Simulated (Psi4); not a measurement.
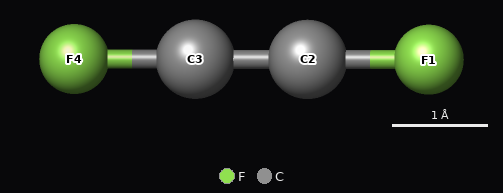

*The input geometry (ball-and-stick view, seen on its broad side; atoms are numbered from 1 in the order of the input).*

Bond lengths as drawn: C–C 1.18 Å and C–F 1.28 Å.

# C2F2 (charge +1): single-point calculation

The run: single-point calculation of C2F2, charge +1, multiplicity 2. Method and program: MP2/cc-pVTZ, UHF (Psi4 1.11).

The geometry is that of the parent species in another charge or spin state. The geometry comes from this level: PBE0-D4/def2-TZVP.

**Input file (run_ase.py)**
```python
import numpy as np
from ase.calculators.psi4 import Psi4
from ase import Atoms

a = Atoms(['F', 'C', 'C', 'F'], positions=[
    [-0.136400, 0.128000, 1.852800],
    [-0.033700, 0.030200, 0.583200],
    [0.061400, -0.060400, -0.593400],
    [0.164100, -0.158200, -1.863000],
])
calc = Psi4(atoms=a, method='mp2', basis='cc-pVTZ', memory='1600MB', num_threads=1, charge=1, multiplicity=2, label='psi4-calc', reference='uhf')
calc.psi4.set_options({'puream': True, 'e_convergence': 1e-09, 'd_convergence': 1e-08, 'scf_type': 'pk', 'num_frozen_docc': 4, 'mp2_type': 'conv', 'maxiter': 100})
a.calc = calc

print(f'energy: {a.get_potential_energy():.6f} eV')
```

Hardware: 1 thread of Intel Xeon @ 2.50GHz (Skylake/Cascade Lake), 12 GiB of memory available, shared host.

Run as:
```bash
python run_ase.py
```

**Output**
```
=> Loading Basis Set <=

    Name: CC-PVTZ
    Role: ORBITAL
    Keyword: BASIS

         ---------------------------------------------------------
                                   SCF
                              UHF Reference
                        1 Threads,   1525 MiB Core
         ---------------------------------------------------------

  ==> Geometry <==

    Molecular point group: c1
    Full point group: S2

    Geometry (in Angstrom), charge = 1, multiplicity = 2:

       Center              X                  Y                   Z               Mass
    ------------   -----------------  -----------------  -----------------  -----------------
         F           -0.150250000000     0.143100000000     1.857900000000    18.998403162730
         C           -0.047550000000     0.045300000000     0.588300000000    12.000000000000
         C            0.047550000000    -0.045300000000    -0.588300000000    12.000000000000
         F            0.150250000000    -0.143100000000    -1.857900000000    18.998403162730

  Running in c1 symmetry.

  Rotational constants: A = 893794123.37895  B =      0.11939  C =      0.11939 [cm^-1]
  Rotational constants: A = 26795273719372.95312  B =   3579.10070  C =   3579.10070 [MHz]
  Nuclear repulsion =   95.510996951943412

  Charge       = 1
  Multiplicity = 2
  Electrons    = 29
  Nalpha       = 15
  Nbeta        = 14

  ==> Algorithm <==

  SCF Algorithm Type is PK.
  DIIS enabled.
  MOM disabled.
  Fractional occupation disabled.
  Guess Type is SAD.
  Energy threshold   = 1.00e-09
  Density threshold  = 1.00e-08
  Integral threshold = 1.00e-12

  ==> Primary Basis <==

  Basis Set: CC-PVTZ
    Blend: CC-PVTZ
    Number of shells: 40
    Number of basis functions: 120
    Number of Cartesian functions: 140
    Spherical Harmonics?: true
    Max angular momentum: 3

  ==> Integral Setup <==

  Using in-core PK algorithm.
   Calculation information:
      Number of atoms:                   4
      Number of AO shells:              40
      Number of primitives:            104
      Number of atomic orbitals:       140
      Number of basis functions:       120

      Integral cutoff                 1.00e-12
      Number of threads:                 1

  Performing in-core PK
  Using 52714860 doubles for integral storage.
  We computed 295503 shell quartets total.
  Whereas there are 336610 unique shell quartets.

  ==> DiskJK: Disk-Based J/K Matrices <==

    J tasked:                  Yes
    K tasked:                  Yes
    wK tasked:                  No
    Memory [MiB]:             1144
    Schwarz Cutoff:          1E-12

  Minimum eigenvalue in the overlap matrix is 3.3425847995E-04.
  Reciprocal condition number of the overlap matrix is 7.1336972498E-05.
    Using symmetric orthogonalization.

  ==> Pre-Iterations <==

  SCF Guess: Superposition of Atomic Densities via on-the-fly atomic UHF (no occupation information).

   -------------------------
    Irrep   Nso     Nmo
   -------------------------
     A        120     120
   -------------------------
    Total     120     120
   -------------------------

  ==> Iterations <==

                        Total Energy        Delta E     RMS |[F,P]|

   @UHF iter SAD:  -273.94008762263491   -2.73940e+02   0.00000e+00
   @UHF iter   1:  -274.12597336031951   -1.85886e-01   2.91473e-03 DIIS/ADIIS
   @UHF iter   2:  -274.18275996409784   -5.67866e-02   8.65740e-04 DIIS/ADIIS
   @UHF iter   3:  -274.18852689183996   -5.76693e-03   4.38641e-04 DIIS/ADIIS
   @UHF iter   4:  -274.19018936734886   -1.66248e-03   1.79260e-04 DIIS/ADIIS
   @UHF iter   5:  -274.19079819028718   -6.08823e-04   8.68533e-05 DIIS
   @UHF iter   6:  -274.19102488841980   -2.26698e-04   3.84278e-05 DIIS
   @UHF iter   7:  -274.19106819818830   -4.33098e-05   1.17685e-05 DIIS
   @UHF iter   8:  -274.19107141487859   -3.21669e-06   3.90273e-06 DIIS
   @UHF iter   9:  -274.19107174372306   -3.28844e-07   1.36871e-06 DIIS
   @UHF iter  10:  -274.19107178518146   -4.14584e-08   4.68212e-07 DIIS
   @UHF iter  11:  -274.19107179020364   -5.02217e-09   7.47222e-08 DIIS
   @UHF iter  12:  -274.19107179030021   -9.65770e-11   1.87486e-08 DIIS
   @UHF iter  13:  -274.19107179030556   -5.34328e-12   3.73703e-09 DIIS
  Energy and wave function converged.

  ==> Post-Iterations <==

   @Spin Contamination Metric:   5.123966211E-03
   @S^2 Expected:                7.500000000E-01
   @S^2 Observed:                7.551239662E-01
   @S   Expected:                5.000000000E-01
   @S   Observed:                5.000000000E-01

    Orbital Energies [Eh]
    ---------------------

    Alpha Occupied:

       1A    -26.696914     2A    -26.696911     3A    -11.741779
       4A    -11.737408     5A     -2.008541     6A     -2.005852
       7A     -1.485947     8A     -1.173211     9A     -1.139250
      10A     -1.089658    11A     -1.072531    12A     -1.053433
      13A     -1.043279    14A     -0.821280    15A     -0.780163

    Alpha Virtual:

      16A     -0.094908    17A     -0.092797    18A     -0.064900
      19A     -0.055095    20A      0.119538    21A      0.137731
      22A      0.152970    23A      0.243923    24A      0.246420
      25A      0.259431    26A      0.368118    27A      0.390385
      28A      0.391727    29A      0.399197    30A      0.627545
      31A      0.718923    32A      0.719023    33A      0.727998
      34A      0.737568    35A      0.797094    36A      0.805171
      37A      0.827755    38A      0.831240    39A      0.838181
      40A      1.005140    41A      1.206976    42A      1.224105
      43A      1.242285    44A      1.496626    45A      1.771291
      46A      1.834320    47A      1.840161    48A      1.840821
      49A      1.866213    50A      1.903782    51A      2.008867
      52A      2.008972    53A      2.169142    54A      2.192494
      55A      2.292211    56A      2.381904    57A      2.381929
      58A      2.454673    59A      2.471155    60A      2.529455
      61A      2.530592    62A      2.584124    63A      2.623269
      64A      2.630028    65A      2.659920    66A      2.709715
      67A      2.727264    68A      2.814776    69A      2.819942
      70A      2.819992    71A      2.904084    72A      2.904959
      73A      2.941158    74A      2.941435    75A      3.192577
      76A      3.211382    77A      3.322895    78A      3.664043
      79A      3.664123    80A      3.900139    81A      3.921355
      82A      4.011918    83A      4.542206    84A      4.720108
      85A      4.739439    86A      4.919945    87A      5.065040
      88A      5.076955    89A      5.513988    90A      5.534065
      91A      5.607808    92A      6.537838    93A      6.867600
      94A      7.037418    95A      7.037418    96A      7.040218
      97A      7.040218    98A      7.125310    99A      7.125353
     100A      7.263855   101A      7.263857   102A      7.680988
     103A      7.690124   104A      7.742842   105A      8.227552
     106A      8.237430   107A      8.248618   108A      8.548958
     109A      8.548959   110A      8.590267   111A      8.590274
     112A      9.131886   113A      9.140366   114A      9.180188
     115A      9.188466   116A      9.337994   117A      9.582542
     118A     12.347154   119A     12.792316   120A     16.822669

    Beta Occupied:

       1A    -26.692740     2A    -26.692739     3A    -11.731631
       4A    -11.727896     5A     -1.997874     6A     -1.996164
       7A     -1.401702     8A     -1.166778     9A     -1.138311
      10A     -1.067083    11A     -1.040035    12A     -1.020165
      13A     -1.005955    14A     -0.763760

    Beta Virtual:

      15A     -0.333143    16A     -0.066318    17A     -0.053909
      18A     -0.043508    19A      0.014490    20A      0.140791
      21A      0.160127    22A      0.163060    23A      0.251852
      24A      0.262294    25A      0.274279    26A      0.383694
      27A      0.403401    28A      0.430044    29A      0.431061
      30A      0.627833    31A      0.731598    32A      0.731688
      33A      0.739159    34A      0.745754    35A      0.801466
      36A      0.832350    37A      0.839251    38A      0.839263
      39A      0.844737    40A      1.020086    41A      1.226787
      42A      1.233718    43A      1.248739    44A      1.501047
      45A      1.779709    46A      1.851749    47A      1.851855
      48A      1.873308    49A      1.891725    50A      1.917482
      51A      2.015892    52A      2.015988    53A      2.195138
      54A      2.196577    55A      2.303600    56A      2.409061
      57A      2.409062    58A      2.471106    59A      2.472114
      60A      2.564206    61A      2.564208    62A      2.586498
      63A      2.638363    64A      2.663903    65A      2.669114
      66A      2.729260    67A      2.729493    68A      2.818500
      69A      2.838243    70A      2.838244    71A      2.927358
      72A      2.927446    73A      2.966469    74A      2.966498
      75A      3.212783    76A      3.214558    77A      3.329502
      78A      3.681925    79A      3.682044    80A      3.919588
      81A      3.924406    82A      4.019865    83A      4.546888
      84A      4.742182    85A      4.742523    86A      4.928952
      87A      5.079263    88A      5.081708    89A      5.531691
      90A      5.536817    91A      5.618455    92A      6.539739
      93A      6.871146    94A      7.042550    95A      7.042550
      96A      7.045354    97A      7.045354    98A      7.128094
      99A      7.128100   100A      7.266882   101A      7.266884
     102A      7.686521   103A      7.690004   104A      7.744027
     105A      8.232979   106A      8.237323   107A      8.249304
     108A      8.559851   109A      8.559853   110A      8.601064
     111A      8.601066   112A      9.140036   113A      9.140243
     114A      9.187938   115A      9.188304   116A      9.339485
     117A      9.584687   118A     12.352207   119A     12.796277
     120A     16.829435

    Final Occupation by Irrep:
              A
    DOCC [    14 ]
    SOCC [     1 ]
    NA   [    15 ]
    NB   [    14 ]

  @UHF Final Energy:  -274.19107179030556

   => Energetics <=

    Nuclear Repulsion Energy =             95.5109969519434117
    One-Electron Energy =                -559.4151464464762284
    Two-Electron Energy =                 189.7130777042272598
    Total Energy =                       -274.1910717903055570

  UHF NO Occupations:
  HONO-2 :   13  A 1.9994683
  HONO-1 :   14  A 1.9988563
  HONO-0 :   15  A 1.0000000
  LUNO+0 :   16  A 0.0011437
  LUNO+1 :   17  A 0.0005317
  LUNO+2 :   18  A 0.0003950
  LUNO+3 :   19  A 0.0003222

Computation Completed

Properties will be evaluated at   0.000000,   0.000000,   0.000000 [a0]

Properties computed using the SCF density matrix

 Multipole Moments:

 ------------------------------------------------------------------------------------
     Multipole            Electronic (a.u.)      Nuclear  (a.u.)        Total (a.u.)
 ------------------------------------------------------------------------------------

 L = 1.  Multiply by 2.5417464519 to convert [e a0] to [Debye]
 Dipole X            :         -0.0000000           -0.0000000           -0.0000000
 Dipole Y            :          0.0000000            0.0000000            0.0000000
 Dipole Z            :          0.0000000            0.0000000            0.0000000
 Magnitude           :                                                    0.0000000

 ------------------------------------------------------------------------------------

	total time  =          9 seconds =       0.15 minutes
 MINTS: Wrapper to libmints.

   Calculation information:
      Number of threads:                 1
      Number of atoms:                   4
      Number of AO shells:              40
      Number of SO shells:              40
      Number of primitives:            104
      Number of atomic orbitals:       140
      Number of basis functions:       120

      Number of irreps:                  1
      Integral cutoff                 1.00e-12
      Number of functions per irrep: [ 120 ]

 OEINTS: Overlap, kinetic, potential, dipole, and quadrupole integrals
         stored in file 35.

      Computing two-electron integrals...done
      Computed 21217114 non-zero two-electron integrals.
        Stored in file 33.

  Module OCC Options:
  ----------------------------------------------------------------------------
  ACTIVE                        => (empty)
  BASIS_RELATIVISTIC            => (empty)
  BENCH                         => (empty)
  CACHELEVEL                    => (empty)
  CCL_ENERGY                    => (empty)
  CC_MAXITER                    => (empty)
  CC_TYPE                       => (empty)
  CEPA_OS_SCALE                 => (empty)
  CEPA_SOS_SCALE                => (empty)
  CEPA_SS_SCALE                 => (empty)
  CEPA_TYPE                     => (empty)
  CI_TYPE                       => (empty)
  CUBEPROP_BASIS_FUNCTIONS      => (empty)
  CUBEPROP_FILEPATH             => (empty)
  CUBEPROP_ISOCONTOUR_THRESHOLD => (empty)
  CUBEPROP_ORBITALS             => (empty)
  CUBEPROP_TASKS                => (empty)
  CUBIC_BASIS_TOLERANCE         => (empty)
  CUBIC_BLOCK_MAX_POINTS        => (empty)
  CUBIC_GRID_OVERAGE            => (empty)
  CUBIC_GRID_SPACING            => (empty)
  CUTOFF                        => (empty)
  DDX                           => (empty)
  DEBUG                         => (empty)
  DERTYPE                       => (empty)
  DF_BASIS_CC                   => (empty)
  DIE_IF_NOT_CONVERGED          => (empty)
  DIIS_MAX_VECS                 => (empty)
  DIIS_MIN_VECS                 => (empty)
  DKH_ORDER                     => (empty)
  DOCC                          => (empty)
  DO_DIIS                       => (empty)
  DO_LEVEL_SHIFT                => (empty)
  DO_SCS                        => (empty)
  DO_SOS                        => (empty)
  E3_SCALE                      => (empty)
  EA_POLES                      => (empty)
  EKT_EA                        => (empty)
  EKT_IP                        => (empty)
  EP_EA_POLES                   => (empty)
  EP_IP_POLES                   => (empty)
  EP_MAXITER                    => (empty)
  EXTERNAL_POTENTIAL_SYMMETRY   => (empty)
  E_CONVERGENCE                 => 1e-09           !
  FREEZE_CORE                   => (empty)
  FREEZE_CORE_POLICY            => (empty)
  FROZEN_DOCC                   => (empty)
  FROZEN_UOCC                   => (empty)
  INTEGRAL_PACKAGE              => (empty)
  IP_POLES                      => (empty)
  LEVEL_SHIFT                   => (empty)
  LITERAL_CFOUR                 => (empty)
  LS_THC_BASIS_TOLERANCE        => (empty)
  LS_THC_DF                     => (empty)
  LS_THC_PRUNING_SCHEME         => (empty)
  LS_THC_RADIAL_POINTS          => (empty)
  LS_THC_SPHERICAL_POINTS       => (empty)
  LS_THC_S_EPSILON              => (empty)
  LS_THC_WEIGHTS_TOLERANCE      => (empty)
  MAT_NUM_COLUMN_PRINT          => (empty)
  MAX_MOGRAD_CONVERGENCE        => (empty)
  MAX_RADIAL_MOMENT             => (empty)
  MBIS_D_CONVERGENCE            => (empty)
  MBIS_MAXITER                  => (empty)
  MBIS_PRUNING_SCHEME           => (empty)
  MBIS_RADIAL_POINTS            => (empty)
  MBIS_SPHERICAL_POINTS         => (empty)
  MOGRAD_DAMPING                => (empty)
  MOLDEN_WITH_VIRTUAL           => (empty)
  MO_MAXITER                    => (empty)
  MO_READ                       => (empty)
  MO_STEP_MAX                   => (empty)
  MO_WRITE                      => (empty)
  MP2_OS_SCALE                  => (empty)
  MP2_SOS_SCALE                 => (empty)
  MP2_SOS_SCALE2                => (empty)
  MP2_SS_SCALE                  => (empty)
  MP2_TYPE                      => CONV            !
  MP_TYPE                       => (empty)
  NAT_ORBS                      => (empty)
  NUM_FROZEN_DOCC               => 4               !
  NUM_FROZEN_UOCC               => (empty)
  NUM_GPUS                      => (empty)
  OCC_ORBS_PRINT                => (empty)
  OEPROP                        => (empty)
  OPT_METHOD                    => (empty)
  ORBITAL_OPTIMIZER_PACKAGE     => (empty)
  ORB_OPT                       => FALSE           !
  ORB_RESP_SOLVER               => (empty)
  ORTH_TYPE                     => (empty)
  OS_SCALE                      => (empty)
  PARENT_SYMMETRY               => (empty)
  PCG_BETA_TYPE                 => (empty)
  PCG_CONVERGENCE               => (empty)
  PCG_MAXITER                   => (empty)
  PCM                           => (empty)
  PE                            => (empty)
  PRINT                         => (empty)
  PRINT_NOONS                   => (empty)
  PROPERTIES                    => (empty)
  PROPERTIES_ORIGIN             => (empty)
  PUREAM                        => TRUE            !
  QC_MODULE                     => (empty)
  RAS1                          => (empty)
  RAS2                          => (empty)
  RAS3                          => (empty)
  RAS4                          => (empty)
  RELATIVISTIC                  => (empty)
  RELAXED                       => (empty)
  REMP_A                        => (empty)
  RESTRICTED_DOCC               => (empty)
  RESTRICTED_UOCC               => (empty)
  RMS_MOGRAD_CONVERGENCE        => (empty)
  R_CONVERGENCE                 => (empty)
  SCF_TYPE                      => PK              !
  SCREENING                     => (empty)
  SCS_TYPE                      => (empty)
  SOCC                          => (empty)
  SOS_TYPE                      => (empty)
  SPIN_SCALE_TYPE               => NONE            !
  SS_SCALE                      => (empty)
  SYMMETRIZE                    => (empty)
  TPDM_ABCD_TYPE                => (empty)
  WFN                           => (empty)
  WFN_TYPE                      => OMP2            !
  WRITER_FILE_LABEL             => (empty)
  ZORA_BASIS_TOLERANCE          => (empty)
  ZORA_NR_DEBUG                 => (empty)
  ZORA_PRUNING_SCHEME           => (empty)
  ZORA_RADIAL_POINTS            => (empty)
  ZORA_SPHERICAL_POINTS         => (empty)

 ==============================================================================
 ==============================================================================
 ==============================================================================

                             MP2

 ==============================================================================
 ==============================================================================
 ==============================================================================

	MO spaces per irreps...

	IRREP   FC   AOCC  BOCC  AVIR    BVIR  FV
	==========================================
	   A     4    11    10   105    106     0
	==========================================

	Computing MP2 energy using SCF MOs (Canonical MP2)...
	==============================================================================
	Nuclear Repulsion Energy (a.u.)    :    95.51099695194341
	SCF Energy (a.u.)                  :  -274.19107179030556
	REF Energy (a.u.)                  :  -274.19107179030556
	Alpha-Alpha Contribution (a.u.)    :    -0.10532172912854
	Alpha-Beta Contribution (a.u.)     :    -0.54950768097105
	Beta-Beta Contribution (a.u.)      :    -0.09087306378612
	Scaled_SS Correlation Energy (a.u.):    -0.06539826430489
	Scaled_OS Correlation Energy (a.u.):    -0.65940921716526
	SCS-MP2 Total Energy (a.u.)        :  -274.91587927177568
	SOS-MP2 Total Energy (a.u.)        :  -274.85048100747082
	SCSN-MP2 Total Energy (a.u.)       :  -274.53637462583538
	SCS-MP2-VDW Total Energy (a.u.)    :  -274.99253901840581
	SOS-PI-MP2 Total Energy (a.u.)     :  -274.96038254366505
	MP2 Correlation Energy (a.u.)      :    -0.74570247388572
	MP2 Total Energy (a.u.)            :  -274.93677426419129
	==============================================================================

	total time  =         11 seconds =       0.18 minutes
```

**Standard output**
```
energy: -7481.410697 eV
```

**Key numbers**

| quantity | value |
| --- | --- |
| outcome | converged |
| total energy | −274.936774 hartree |
| SCF energy | −274.191072 hartree |
| MP2 energy | −274.936774 hartree |
| correlation energy | −0.745702 hartree |
| basis functions | 120 |
| ⟨S²⟩ | 0.755 |
| wall time | 29 s |
| peak memory | 1 GiB |
